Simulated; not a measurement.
## CH3O3Re (charge −1): geometry relaxation (part 2 of 2)

Continued. System: CH3O3Re, charge −1, multiplicity 2. Method: UKS PBE0-D4/def2-SVPD. The geometry: PBE0-D4/def2-SVP start.

Trajectory as extended XYZ, continued:
```
8
Properties=species:S:1:pos:R:3:forces:R:3 step=6 energy=-9348.29737
Re    0.5410    0.8447    0.3117   -0.0103   0.0114  -0.0170
O     0.2751    0.7690    2.0539    0.0004  -0.0014   0.0059
O     2.1486    0.6361   -0.3123    0.0049  -0.0032   0.0026
O    -0.4738    2.1410   -0.3200    0.0040  -0.0058   0.0066
C    -0.4681   -0.8707   -0.3524    0.0033  -0.0036  -0.0014
H    -0.0238   -1.7926    0.0562   -0.0009   0.0012   0.0020
H    -0.4959   -0.9327   -1.4522   -0.0004   0.0016   0.0004
H    -1.5030   -0.7949    0.0151   -0.0008  -0.0003   0.0008
8
Properties=species:S:1:pos:R:3:forces:R:3 step=7 energy=-9348.29740
Re    0.5409    0.8456    0.3102    0.0008   0.0063  -0.0417
O     0.2742    0.7660    2.0522    0.0014  -0.0027   0.0182
O     2.1495    0.6369   -0.3123   -0.0087  -0.0028   0.0116
O    -0.4737    2.1426   -0.3188    0.0028  -0.0025   0.0073
C    -0.4679   -0.8709   -0.3526    0.0009   0.0082   0.0078
H    -0.0242   -1.7918    0.0582    0.0037  -0.0054   0.0024
H    -0.4961   -0.9345   -1.4520    0.0024  -0.0009  -0.0074
H    -1.5026   -0.7941    0.0151   -0.0033  -0.0002   0.0018
8
Properties=species:S:1:pos:R:3:forces:R:3 step=8 energy=-9348.28797 accepted=F
Re    0.5333    0.8952    0.2235    0.5400  -0.3865  -0.0172
O     0.2263    0.6018    1.9566    0.2197  -0.0322  -0.3276
O     2.1951    0.6755   -0.3110   -0.8815   0.2150   0.3540
O    -0.4697    2.2420   -0.2500    0.1291  -0.0352  -0.1147
C    -0.4553   -0.8803   -0.3624   -0.1861   0.4537   0.4330
H    -0.0437   -1.7470    0.1711    0.1513  -0.0865  -0.0776
H    -0.5057   -1.0381   -1.4420    0.1389  -0.1172  -0.2464
H    -1.4802   -0.7492    0.0142   -0.1114  -0.0113  -0.0035
8
Properties=species:S:1:pos:R:3:forces:R:3 step=9 energy=-9348.29832
Re    0.5376    0.8516    0.2998   -0.0219   0.0528  -0.1254
O     0.2721    0.7497    2.0430    0.0108  -0.0212   0.0413
O     2.1497    0.6379   -0.3126   -0.0131  -0.0115   0.0392
O    -0.4708    2.1601   -0.3092    0.0168  -0.0289   0.0250
C    -0.4679   -0.8717   -0.3531   -0.0105   0.0192   0.0269
H    -0.0237   -1.7863    0.0714    0.0028  -0.0008  -0.0054
H    -0.4936   -0.9475   -1.4518    0.0099  -0.0088  -0.0024
H    -1.5036   -0.7938    0.0125    0.0051  -0.0009   0.0007
8
Properties=species:S:1:pos:R:3:forces:R:3 step=10 energy=-9348.30445
Re    0.5343    0.8685    0.2708    0.0120   0.0393  -0.3456
O     0.2630    0.6889    2.0114    0.0492  -0.0576   0.1150
O     2.1602    0.6529   -0.3135   -0.1212   0.0004   0.1367
O    -0.4685    2.1942   -0.2871    0.0356  -0.0259   0.0317
C    -0.4668   -0.8721   -0.3544   -0.0379   0.1143   0.1295
H    -0.0305   -1.7672    0.1141    0.0355  -0.0363  -0.0177
H    -0.4890   -0.9851   -1.4478    0.0446  -0.0339  -0.0569
H    -1.5026   -0.7801    0.0064   -0.0180  -0.0003   0.0074
8
Properties=species:S:1:pos:R:3:forces:R:3 step=11 energy=-9348.30792
Re    0.5259    0.9029    0.2079    0.2376  -0.3164   0.3152
O     0.2460    0.5620    1.9420    0.1873   0.0418  -0.4563
O     2.1821    0.6871   -0.3129   -0.5181   0.1646   0.1938
O    -0.4606    2.2695   -0.2387    0.1132  -0.0638  -0.0985
C    -0.4659   -0.8744   -0.3564   -0.1030   0.1885   0.2409
H    -0.0457   -1.7275    0.2032    0.0463   0.0517  -0.1314
H    -0.4790   -1.0649   -1.4381    0.0932  -0.0662  -0.0495
H    -1.5027   -0.7545   -0.0069   -0.0566  -0.0002  -0.0143
8
Properties=species:S:1:pos:R:3:forces:R:3 step=12 energy=-9348.31443
Re    0.5301    0.8843    0.2426   -0.0479   0.0591  -0.2293
O     0.2616    0.6252    1.9812    0.0898  -0.0424  -0.0384
O     2.1681    0.6721   -0.3111   -0.1695   0.0189   0.1572
O    -0.4635    2.2294   -0.2720    0.1027  -0.1085   0.0480
C    -0.4703   -0.8708   -0.3525   -0.0263   0.0715   0.1311
H    -0.0365   -1.7486    0.1555    0.0094   0.0371  -0.0671
H    -0.4804   -1.0198   -1.4430    0.0496  -0.0386   0.0001
H    -1.5091   -0.7718   -0.0007   -0.0078   0.0029  -0.0017
8
Properties=species:S:1:pos:R:3:forces:R:3 step=13 energy=-9348.31942
Re    0.5288    0.8904    0.2282   -0.0460   0.0205  -0.1075
O     0.2657    0.5919    1.9642    0.0981  -0.0204  -0.0985
O     2.1744    0.6875   -0.3062   -0.1698   0.0199   0.1373
O    -0.4617    2.2413   -0.2661    0.0913  -0.0894   0.0270
C    -0.4742   -0.8695   -0.3509   -0.0173   0.0667   0.1068
H    -0.0423   -1.7372    0.1753    0.0105   0.0340  -0.0628
H    -0.4757   -1.0378   -1.4386    0.0419  -0.0377  -0.0009
H    -1.5148   -0.7666   -0.0059   -0.0087   0.0065  -0.0014
8
Properties=species:S:1:pos:R:3:forces:R:3 step=14 energy=-9348.32212
Re    0.5252    0.8907    0.2278   -0.0663   0.0197  -0.0705
O     0.2766    0.5915    1.9657    0.0673  -0.0189  -0.0732
O     2.1711    0.6865   -0.2966   -0.0425   0.0090   0.0845
O    -0.4641    2.2390   -0.2710    0.0487  -0.0514   0.0216
C    -0.4756   -0.8673   -0.3517   -0.0738   0.0794   0.0998
H    -0.0425   -1.7352    0.1684    0.0315  -0.0114   0.0105
H    -0.4740   -1.0409   -1.4373    0.0176  -0.0122  -0.0542
H    -1.5168   -0.7643   -0.0055    0.0175  -0.0141  -0.0188
8
Properties=species:S:1:pos:R:3:forces:R:3 step=15 energy=-9348.32405
Re    0.5187    0.9000    0.1991    0.0846  -0.1214   0.3738
O     0.3067    0.5295    1.9325    0.0043   0.0629  -0.2385
O     2.1853    0.7165   -0.2670   -0.0668   0.0341  -0.0466
O    -0.4622    2.2579   -0.2668   -0.0146   0.0373  -0.0580
C    -0.4924   -0.8612   -0.3512   -0.0030  -0.0231  -0.0253
H    -0.0479   -1.7017    0.2052   -0.0108   0.0031  -0.0183
H    -0.4695   -1.0752   -1.4317   -0.0079   0.0023   0.0165
H    -1.5388   -0.7660   -0.0200    0.0141   0.0048  -0.0035
8
Properties=species:S:1:pos:R:3:forces:R:3 step=16 energy=-9348.32626
Re    0.5221    0.8941    0.2146   -0.0634   0.0617  -0.0249
O     0.2976    0.5583    1.9479    0.0120  -0.0059   0.0069
O     2.1800    0.7055   -0.2739    0.0270  -0.0143   0.0087
O    -0.4624    2.2443   -0.2773    0.0210  -0.0261   0.0142
C    -0.4879   -0.8620   -0.3496   -0.0033  -0.0164  -0.0125
H    -0.0431   -1.7171    0.1834   -0.0031   0.0017   0.0009
H    -0.4742   -1.0534   -1.4342   -0.0041  -0.0024   0.0051
H    -1.5321   -0.7696   -0.0110    0.0139   0.0017   0.0015
8
Properties=species:S:1:pos:R:3:forces:R:3 step=17 energy=-9348.32641
Re    0.5204    0.8961    0.2130    0.0083  -0.0108  -0.0122
O     0.2979    0.5551    1.9455    0.0001   0.0006   0.0023
O     2.1804    0.7059   -0.2696    0.0021   0.0023   0.0050
O    -0.4613    2.2477   -0.2776   -0.0045   0.0010   0.0005
C    -0.4876   -0.8626   -0.3511   -0.0064   0.0018  -0.0007
H    -0.0416   -1.7160    0.1835    0.0003   0.0049  -0.0010
H    -0.4781   -1.0574   -1.4351    0.0024   0.0052   0.0054
H    -1.5301   -0.7688   -0.0086   -0.0024  -0.0051   0.0008
```

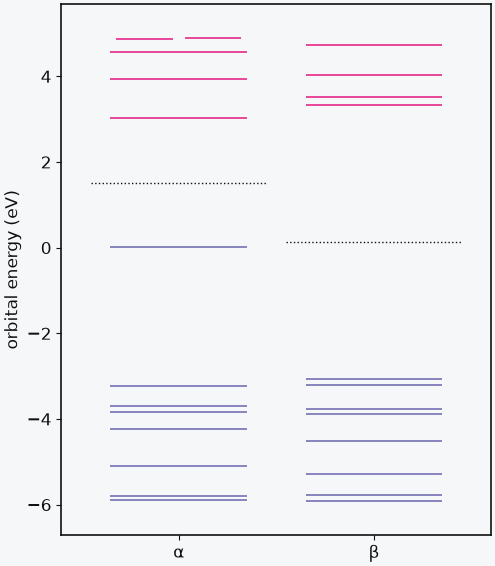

Fig. 1: Orbital energies near the frontier for α and β spins; the dotted line parts filled from empty levels, and levels within 0.02 eV of each other stand side by side. α: highest filled 0.01 eV, lowest empty 3.03 eV, 3.02 eV apart; β: highest filled −3.07 eV, lowest empty 3.33 eV, 6.40 eV apart.

The run was set up as follows.

Input file:
```yaml
crystal:
  periodic: [false, false, false]
  atoms:
    - {symbol: Re, position_ang: [0.469563, 0.817319, 0.321216]}
    - {symbol: O, position_ang: [0.376104, 0.772939, 2.015261]}
    - {symbol: O, position_ang: [2.062416, 0.695462, -0.251765]}
    - {symbol: O, position_ang: [-0.370400, 2.131219, -0.348397]}
    - {symbol: C, position_ang: [-0.506804, -0.882227, -0.346633]}
    - {symbol: H, position_ang: [-0.003574, -1.771963, 0.061664]}
    - {symbol: H, position_ang: [-0.474569, -0.907382, -1.446561]}
    - {symbol: H, position_ang: [-1.552736, -0.855377, -0.004785]}
basis:
  gaussian: {orbitals: def2-SVPD}
total_charge: -1
magnetization: {spin_polarized: true, initial_magnetization: 1}
hamiltonian: {xc: pbe0, dispersion: d4}
scf: {omitted_lower_state_checks: [starts]}
output: {orbitals: {seedname: orbitals}}
relax: {f_tol: 0.02, max_steps: 100}
```

Command:
```bash
dft run in.yaml --threads 4 --pin off --events-out ev --progress --plain --max-ram 3916MiB
```

Summary:

- outcome: converged
- total energy: −9348.3264 eV
- mean-field energy: −9348.1442 eV
- dispersion energy: −0.1823 eV
- ⟨S²⟩: 0.757
- SCF solution under orbital rotations: stable
- HOMO (either spin): 0.01 eV
- LUMO (either spin): 3.03 eV
- largest force (length of the vector) at the end: 0.018 eV/Å
- hardware: 4 threads of Arm Neoverse V1, 95 GiB of memory available, shared host
- wall time: 1.7 min (CPU time 6.6 min)
- peak memory: 0.67 GiB

Notes:

The highest filled orbital lies above zero: either the extra electron isn't bound at this level, or the self-interaction error of the functional lifts the level.
